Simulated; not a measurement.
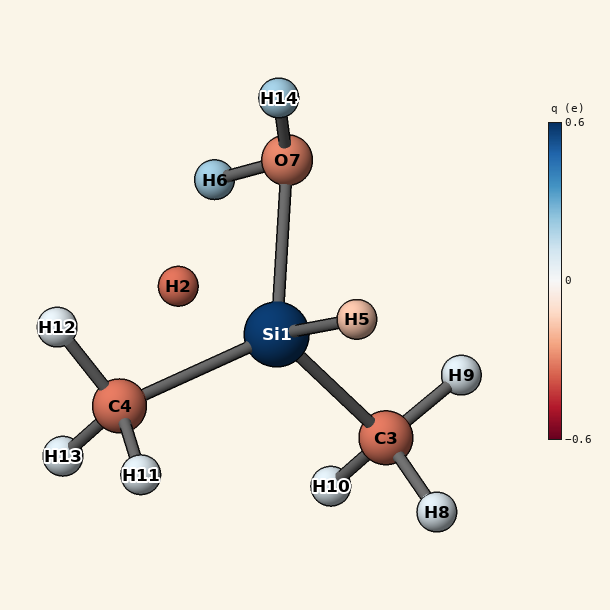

Atoms are coloured by their Mulliken charges. Geometry: start. Properties computed with RKS PBE0-D4/def2-SVP.

List the Mulliken charges.

| atom | value (e) |
| --- | --- |
| Si1 | 0.57 |
| H2 | −0.33 |
| C3 | −0.32 |
| C4 | −0.32 |
| H5 | −0.16 |
| H6 | 0.21 |
| O7 | −0.29 |
| H8 | 0.07 |
| H9 | 0.07 |
| H10 | 0.08 |
| H11 | 0.07 |
| H12 | 0.06 |
| H13 | 0.08 |
| H14 | 0.21 |

Mulliken values depend strongly on the basis set and can even reverse the polarity of a bond.

Cost: a run of the PBE0-D4/def2-SVP calculation behind this (14 atoms in its input) took 1.9 min (wall time) on 8 threads of Intel Xeon at 2.5 GHz. The host was shared, so the time is rough. The program was a development build.
